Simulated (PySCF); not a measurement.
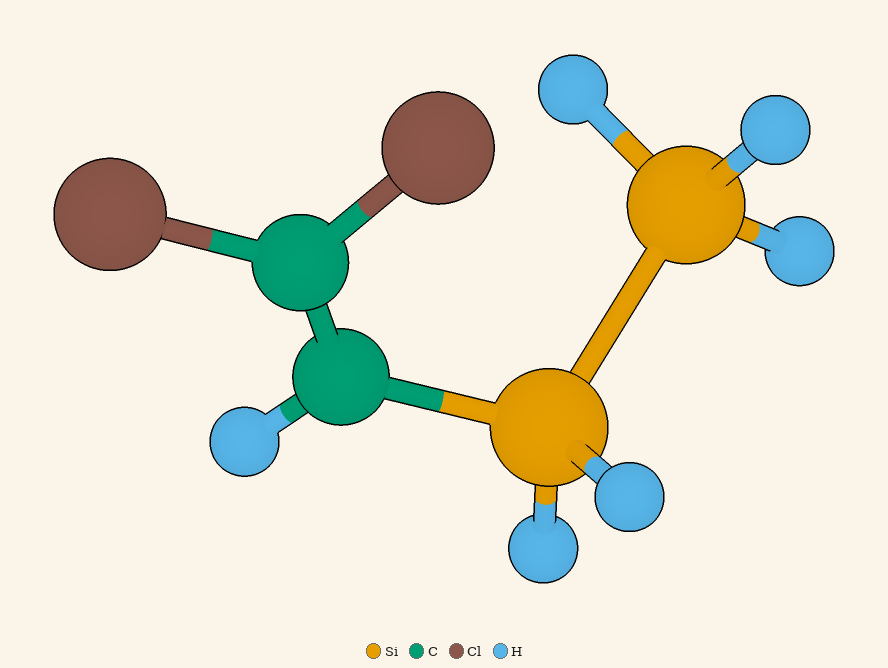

Source: calculation with PySCF.

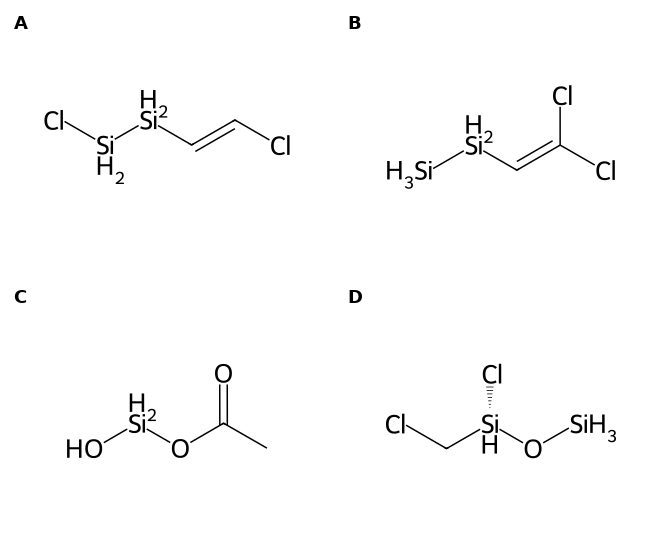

Question: Which structural formula matches the 3D model?

Answer: B, `[SiH3][SiH2]C=C(Cl)Cl`.

Time and hardware: 4 timed runs behind this (inputs of 12 atoms) took 65 s to 3 min of wall time each, on one thread of Arm Neoverse V1. The hosts were shared with other jobs.
